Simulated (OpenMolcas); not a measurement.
**C2H3NO: single-point calculation (part 1 of 2)**

- system: C2H3NO (Nitrosoethylene)
- method: CASPT2/ANO-XS-VDZ, DKH2 (OpenMolcas 26.06)

The geometry comes from this level: PBE0-D4/def2-TZVP.

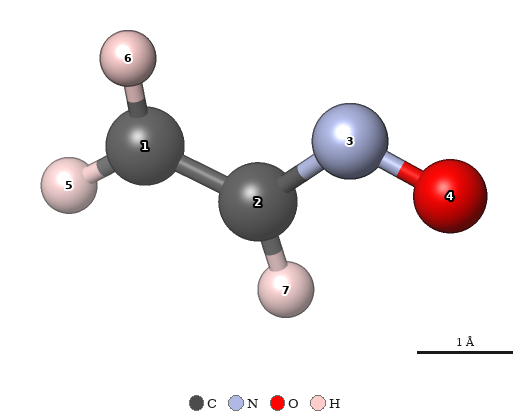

The structure (ball-and-stick view, seen at a tilt; atoms are numbered from 1 in the order of the input).

### Input file
```
&GATEWAY
  Coord
  7
  bohr
  C      0.15467408     1.88415143    -0.73096496
  C     -0.18018539    -0.19675828     0.63264251
  N      0.25826887    -2.53998088    -0.59885421
  O     -0.07515441    -4.35523290     0.73183424
  H     -0.13568234     3.75214571     0.05038010
  H      0.73697429     1.71846025    -2.68874012
  H     -0.75891401    -0.26278531     2.60370245
  Basis
  ANO-XS-VDZ
  Group
  NoSym
  RICD

&SEWARD
  Relativistic
  R02E00

&RASSCF
  FileOrb
  $CurrDir/step2.RasOrb
  Spin
  1
  Nactel
  8 0 0
  Inactive
  11
  Ras2
  8
  OrbListing
  Nothing
  OrbAppear
  Compact

&CASPT2
  Imaginary
  0.2
```

Machine: 1 thread of Arm Neoverse V2, 24 GiB of memory available, shared host.

Command:
```bash
export MOLCAS_MEM=1860
pymolcas step3.inp > step3.log
```

### The program's output
```
--- Start Module: gateway ---

                                              &GATEWAY

                       available to each process: 1.9 GB of memory, 1 thread

++    Symmetry information:
      ---------------------

                    Character Table for C1

                             E
                    a        1  x, y, xy, Rz, z, xz, Ry, yz, Rx, I
--

++    Basis set information:
      ----------------------

      Basis set label: C.ANO-XS...3S2P.

      Electronic valence basis set:
      ------------------
      Associated Effective Charge   6.000000 au
      Associated Actual Charge      6.000000 au
      Nuclear Model: Finite nucleus - Gaussian distribution
        Gaussian exponent, Xi/bohr**(-2):  6.80775E+08

      Shell  nPrim  nBasis  Cartesian Spherical Contaminant
         s       8       3        X
         p       4       2        X

      Basis set label: N.ANO-XS...3S2P.

      Electronic valence basis set:
      ------------------
      Associated Effective Charge   7.000000 au
      Associated Actual Charge      7.000000 au
      Nuclear Model: Finite nucleus - Gaussian distribution
        Gaussian exponent, Xi/bohr**(-2):  6.28656E+08

      Shell  nPrim  nBasis  Cartesian Spherical Contaminant
         s       8       3        X
         p       4       2        X

      Basis set label: O.ANO-XS...3S2P.

      Electronic valence basis set:
      ------------------
      Associated Effective Charge   8.000000 au
      Associated Actual Charge      8.000000 au
      Nuclear Model: Finite nucleus - Gaussian distribution
        Gaussian exponent, Xi/bohr**(-2):  5.86314E+08

      Shell  nPrim  nBasis  Cartesian Spherical Contaminant
         s       8       3        X
         p       4       2        X

      Basis set label: H.ANO-XS...2S.

      Electronic valence basis set:
      ------------------
      Associated Effective Charge   1.000000 au
      Associated Actual Charge      1.000000 au
      Nuclear Model: Finite nucleus - Gaussian distribution
        Gaussian exponent, Xi/bohr**(-2):  2.12482E+09

      Shell  nPrim  nBasis  Cartesian Spherical Contaminant
         s       4       2        X
--

++    Molecular structure info:
      -------------------------

                    ************************************************
                    **** Cartesian Coordinates / bohr, angstrom ****
                    ************************************************

     Center  Label                x              y              z                     x              y              z
        1      C1               0.154674       1.884151      -0.730965              0.081850       0.997050      -0.386810
        2      C2              -0.180185      -0.196758       0.632643             -0.095350      -0.104120       0.334780
        3      N3               0.258269      -2.539981      -0.598854              0.136670      -1.344100      -0.316900
        4      O4              -0.075154      -4.355233       0.731834             -0.039770      -2.304690       0.387270
        5      H5              -0.135682       3.752146       0.050380             -0.071800       1.985550       0.026660
        6      H6               0.736974       1.718460      -2.688740              0.389990       0.909370      -1.422820
        7      H7              -0.758914      -0.262785       2.603702             -0.401600      -0.139060       1.377820

                    ***************************************
                    *    InterNuclear Distances / bohr    *
                    ***************************************

               1 C1            2 C2            3 N3            4 O4            5 H5            6 H6
    1 C1       0.000000
    2 C2       2.510327        0.000000
    3 N3       4.427317        2.683192        0.000000
    4 O4       6.412684        4.160983        2.275312        0.000000
    5 H5       2.045534        3.991848        6.337788        8.136193        0.000000
    6 H6       2.049246        3.942185        4.767715        7.017808        3.521390        0.000000
    7 H7       4.069888        2.055326        4.059144        4.551873        4.798702        5.845765

               7 H7
    7 H7       0.000000

                    *******************************************
                    *    InterNuclear Distances / angstrom    *
                    *******************************************

               1 C1            2 C2            3 N3            4 O4            5 H5            6 H6
    1 C1       0.000000
    2 C2       1.328408        0.000000
    3 N3       2.342835        1.419884        0.000000
    4 O4       3.393446        2.201898        1.204043        0.000000
    5 H5       1.082450        2.112395        3.353813        4.305488        0.000000
    6 H6       1.084414        2.086115        2.522966        3.713664        1.863439        0.000000
    7 H7       2.153692        1.087632        2.148006        2.408747        2.539364        3.093445

               7 H7
    7 H7       0.000000

                    **************************************
                    *    Valence Bond Angles / degree    *
                    **************************************
                          Atom centers                 Phi
                      2 C2       1 C1       5 H5       122.04
                      2 C2       1 C1       6 H6       119.33
                      5 H5       1 C1       6 H6       118.63
                      1 C1       2 C2       3 N3       116.92
                      1 C1       2 C2       7 H7       125.81
                      3 N3       2 C2       7 H7       117.27
                      2 C2       3 N3       4 O4       113.85

           ***************************************************************
           *              Valence Dihedral Angles / degree               *
           ***************************************************************
                    Atom centers                       Phi1     Phi2     Theta
           5 H5       1 C1       2 C2       7 H7        122.04   125.81     0.00
           6 H6       1 C1       2 C2       7 H7        119.33   125.81   180.00
           3 N3       2 C2       1 C1       5 H5        116.92   122.04  -180.00
           3 N3       2 C2       1 C1       6 H6        116.92   119.33     0.00
           1 C1       2 C2       3 N3       4 O4        116.92   113.85   179.99
           4 O4       3 N3       2 C2       7 H7        113.85   117.27    -0.01
--

            Nuclear Potential Energy            105.23427297 au

--- Stop Module: gateway /rc=_RC_ALL_IS_WELL_ ---

--- Start Module: seward ---

                                              &SEWARD

                       available to each process: 1.9 GB of memory, 1 thread

               SEWARD will generate:
                  Multipole Moment integrals up to order  2
                  Kinetic Energy integrals
                  Nuclear Attraction integrals (finite nuclei - Gaussian type)
                  One-Electron Hamiltonian integrals
                  Velocity integrals
                  Relativistic Douglas-Kroll-Hess integrals:
                    - Parametrization         : EXP
                    - DKH order of Hamiltonian: 2
                    - DKH order of Properties : 0
                         - multipole moment operators
                         - electric potential operators
                         - contact operators
                  Orbital angular momentum around (  0.0342  -1.3983   0.0369 )
                  Velocity quadrupole around (  0.0342  -1.3983   0.0369 )
                  RI decomposed two-electron repulsion integrals stored Cholesky style
                   - acCD auxiliary basis
                   - CD Threshold:   1.00E-04

                   Integrals are discarded if absolute value <: 1.00E-14
                   Integral cutoff threshold is set to       <: 1.00E-16

            Nuclear Potential Energy            105.23427297 au

      Basis set specifications :
      Symmetry species         a
      Basis functions           42

--- Stop Module: seward /rc=_RC_ALL_IS_WELL_ ---

--- Start Module: rasscf ---

                                              &RASSCF

                       available to each process: 1.9 GB of memory, 1 thread

      Header of the ONEINT file:
      --------------------------

      OrdInt status: non-squared

      Cartesian coordinates in angstrom:
      -----------------------------------------------------
      No.  Label        X            Y            Z
      -----------------------------------------------------
       1   C1         0.08185000   0.99705000  -0.38681000
       2   C2        -0.09535000  -0.10412000   0.33478000
       3   N3         0.13667000  -1.34410000  -0.31690000
       4   O4        -0.03977000  -2.30469000   0.38727000
       5   H5        -0.07180000   1.98555000   0.02666000
       6   H6         0.38999000   0.90937000  -1.42282000
       7   H7        -0.40160000  -0.13906000   1.37782000
      -----------------------------------------------------
      Nuclear repulsion energy =  105.23427297

++    Wave function specifications:
      -----------------------------

      Number of closed shell electrons          22
      Number of electrons in active shells       8
      Max number of holes in RAS1 space          0
      Max nr of electrons in RAS3 space          0
      Number of inactive orbitals               11
      Number of active orbitals                  8
      Number of secondary orbitals              23
      Spin quantum number                      0.0
      State symmetry                             1
--

++    Orbital specifications:
      -----------------------

      Symmetry species                           1
                                                 a
      Frozen orbitals                            0
      Inactive orbitals                         11
      Active orbitals                            8
      RAS1 orbitals                              0
      RAS2 orbitals                              8
      RAS3 orbitals                              0
      Secondary orbitals                        23
      Deleted orbitals                           0
      Number of basis functions                 42
--

++    CI expansion specifications:
      ----------------------------

      Number of CSFs                          1764
      Number of spin combinations             2485
      Number of determinants                  4900
      Number of root(s) required                 1
      Root chosen for geometry opt.              1
      CI root used                               1

      highest root included in the CI            1
      max. size of the explicit Hamiltonian    200
--

++    Optimization specifications:
      ----------------------------

      RASSCF algorithm: LK RI/DF
      Maximum number of macro iterations       200
      Maximum number of SX iterations          100
      Threshold for RASSCF energy            1.000E-08
      Threshold for max MO rotation          1.000E-01
      Threshold for max BLB element          1.000E-04
      Level shift parameter                  5.000E-01
      Make Quasi-Newton update
--

      The MO-coefficients are taken from the file:
      step2.RasOrb
      Title: RASSCF average (pseudo-natural) orbitals

      Total molecular charge    0.00
```

Time and hardware: the OpenMolcas run behind this (7 atoms in its input) took 3 s of wall time on one thread of Arm Neoverse V2. The machine was shared, so the time is rough.
